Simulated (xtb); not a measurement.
**GFN2-xTB run of C2HNSe (SMILES N#CC=[Se])**

Aim: the vertical ionisation energy of C2HNSe at GFN2-xTB, from 2 runs. 

Program for the calculation: xtb 6.7.1.

15 further runs of the same task are left out: 15 set aside as unsound or not needed.

## Step 1: The system as given

The species is C2HNSe (5 atoms), meant as a singlet with charge 0. SMILES: `N#CC=[Se]`. Geometry: a GFN2-xTB relaxation, a rough one for these elements and not checked as a minimum.

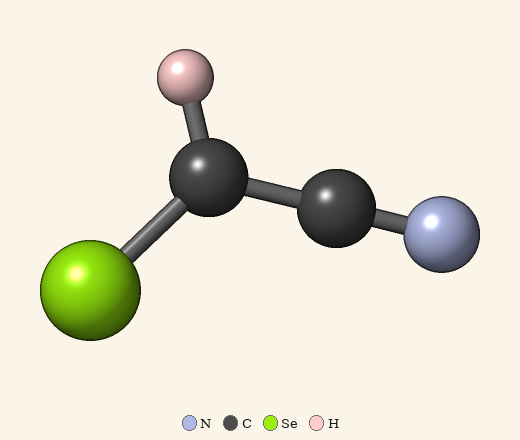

Viewed from a chosen angle; nitrogen light blue, carbon dark grey, selenium green, hydrogen pink.

## Step 2: Energy and forces at GFN2-xTB

File xcontrol:

```
$chrg 0
$spin 0
$end
```

File coord:

```
$coord angs
     0.6705000    -1.4521000     1.2767100  N
     0.3434300    -0.6064200     0.5701400  C
    -0.0619600     0.4170800    -0.2853900  C
    -1.5694700     0.3797900    -1.1994600  Se
     0.6175000     1.2616500    -0.3620100  H
$end
```

Launch:

```bash
xtb coord --json --grad --input xcontrol > xtb.out 2> xtb.err
```

The program printed:

```text
* xtb version 6.7.1
[...]
          :  # basis functions                  23          :
[...]
          :  # electrons                        20          :
[...]
          :  Hamiltonian                  GFN2-xTB          :
[...]
          :  net charge                          0          :
          :  unpaired electrons                  0          :
[...]
   *** convergence criteria satisfied after 11 iterations ***
[...]
         ::                     SUMMARY                     ::
         :::::::::::::::::::::::::::::::::::::::::::::::::::::
         :: total energy             -10.802664659646 Eh    ::
         :: gradient norm              0.000497410903 Eh/a0 ::
         :: HOMO-LUMO gap              0.791960212388 eV    ::
         ::.................................................::
         :: SCC energy               -10.969819511623 Eh    ::
         :: -> isotropic ES            0.007198342509 Eh    ::
         :: -> anisotropic ES          0.001218981225 Eh    ::
         :: -> anisotropic XC          0.021204736391 Eh    ::
         :: -> dispersion             -0.002888065248 Eh    ::
         :: repulsion energy           0.167154851976 Eh    ::
         :: add. restraining           0.000000000000 Eh    ::
         :: total charge              -0.000000000000 e     ::
         :::::::::::::::::::::::::::::::::::::::::::::::::::::
[...]
        10        2.0000           -0.3909560             -10.6385 (HOMO)
        11        0.0000           -0.3618520              -9.8465 (LUMO)
[...]
     #   Z          covCN         q      C6AA      α(0)
     1   7 N        0.911    -0.193    25.182     7.258
     2   6 C        1.974     0.119    28.133     8.566
     3   6 C        2.885     0.014    27.693     8.627
     4  34 Se       1.063    -0.023   227.672    26.440
     5   1 H        0.925     0.082     1.956     2.187
[...]
     #   Z sym  total        # sym  WBO       # sym  WBO       # sym  WBO
 ---------------------------------------------------------------------------
     1   7 N    3.020 --     2 C    2.738     4 Se   0.216
     2   6 C    3.954 --     1 N    2.738     3 C    1.189
     3   6 C    3.976 --     4 Se   1.807     2 C    1.189     5 H    0.939
     4  34 Se   2.064 --     3 C    1.807     1 N    0.216
     5   1 H    0.993 --     3 C    0.939
 ---------------------------------------------------------------------------
[...]
molecular dipole:
                 x           y           z       tot (Debye)
 q only:       -0.004       0.583      -0.349
   full:        0.022       0.908      -0.525       2.668
molecular quadrupole (traceless):
[...]
          | TOTAL ENERGY              -10.802664659646 Eh   |
          | GRADIENT NORM               0.000497410903 Eh/α |
          | HOMO-LUMO GAP               0.791960212388 eV   |
           -------------------------------------------------
[...]
```

Standard error:

```text
normal termination of xtb
```

Wall time 0.047 s (1 thread of Intel Xeon Platinum 8259CL at 2.50GHz (Skylake/Cascade Lake), shared host).

## Step 3: The doublet cation

File input.inp:

```
$chrg 1
$spin 1
$end
```

coord is that of step 2.

Launch:

```bash
xtb --gfn 2 --grad -I input.inp -- coord > xtb.out
```

The program printed:

```text
* xtb version 6.7.1
[...]
          :  # basis functions                  23          :
[...]
          :  # electrons                        19          :
[...]
          :  Hamiltonian                  GFN2-xTB          :
[...]
          :  net charge                          1          :
          :  unpaired electrons                  1          :
[...]
   *** convergence criteria satisfied after 15 iterations ***
[...]
         ::                     SUMMARY                     ::
         :::::::::::::::::::::::::::::::::::::::::::::::::::::
         :: total energy             -10.291550294731 Eh    ::
         :: gradient norm              0.029512548934 Eh/a0 ::
         :: HOMO-LUMO gap              1.208199310789 eV    ::
         ::.................................................::
         :: SCC energy               -10.458705146707 Eh    ::
         :: -> isotropic ES            0.121653588710 Eh    ::
         :: -> anisotropic ES         -0.006034709298 Eh    ::
         :: -> anisotropic XC          0.019595767464 Eh    ::
         :: -> dispersion             -0.002604384054 Eh    ::
         :: repulsion energy           0.167154851976 Eh    ::
         :: add. restraining           0.000000000000 Eh    ::
         :: total charge               1.000000000000 e     ::
         :::::::::::::::::::::::::::::::::::::::::::::::::::::
[...]
        10        1.0000           -0.6327136             -17.2170 (HOMO)
        11                         -0.5883131             -16.0088 (LUMO)
[...]
     #   Z          covCN         q      C6AA      α(0)
     1   7 N        0.911     0.006    21.150     6.651
     2   6 C        1.974     0.142    27.603     8.485
     3   6 C        2.885    -0.017    28.432     8.742
     4  34 Se       1.063     0.669   206.587    25.186
     5   1 H        0.925     0.199     1.103     1.642
[...]
     #   Z sym  total        # sym  WBO       # sym  WBO       # sym  WBO
 ---------------------------------------------------------------------------
     1   7 N    3.203 --     2 C    2.740     4 Se   0.393
     2   6 C    3.959 --     1 N    2.740     3 C    1.182
     3   6 C    3.958 --     4 Se   1.853     2 C    1.182     5 H    0.885
     4  34 Se   2.313 --     3 C    1.853     1 N    0.393
     5   1 H    0.959 --     3 C    0.885
 ---------------------------------------------------------------------------
[...]
molecular dipole:
                 x           y           z       tot (Debye)
 q only:       -1.650       0.761      -1.475
   full:       -1.651       1.047      -1.646       6.495
molecular quadrupole (traceless):
[...]
          | TOTAL ENERGY              -10.291550294731 Eh   |
          | GRADIENT NORM               0.029512548934 Eh/α |
          | HOMO-LUMO GAP               1.208199310789 eV   |
           -------------------------------------------------
[...]
```

Standard error:

```text
normal termination of xtb
```

It took 0.043 s on 1 thread of Intel Xeon Platinum 8259CL at 2.50GHz (Skylake/Cascade Lake), shared host.

## Step 4: Outcome

Level: GFN2-xTB.

```
                                          quantity         value
                      singlet C2HNSe: total energy  -10.80266 Eh
                     singlet C2HNSe: dipole moment        2.67 D
                       singlet C2HNSe: HOMO energy     -10.64 eV
                       singlet C2HNSe: LUMO energy      -9.85 eV
                     singlet C2HNSe: HOMO–LUMO gap       0.79 eV
                 singlet C2HNSe: dispersion energy  -7.58 kJ/mol
          singlet C2HNSe: largest force on an atom    0.016 eV/Å
    singlet C2HNSe: mean polarisability (D4 model)    53.1 bohr³
                      doublet cation: total energy  -10.29155 Eh
       doublet cation: HOMO energy (partly filled)     -17.22 eV
                       doublet cation: LUMO energy     -16.01 eV
                 doublet cation: dispersion energy  -6.84 kJ/mol
          doublet cation: largest force on an atom    0.940 eV/Å
    doublet cation: mean polarisability (D4 model)    50.7 bohr³
vertical ionisation energy (to the doublet cation)     13.908 eV
```

**Reading.** The vertical ionisation energy comes to 13.91 eV (1342 kJ/mol). xTB total energies overstate such differences by several eV unless an empirical shift is taken off; none is applied here.
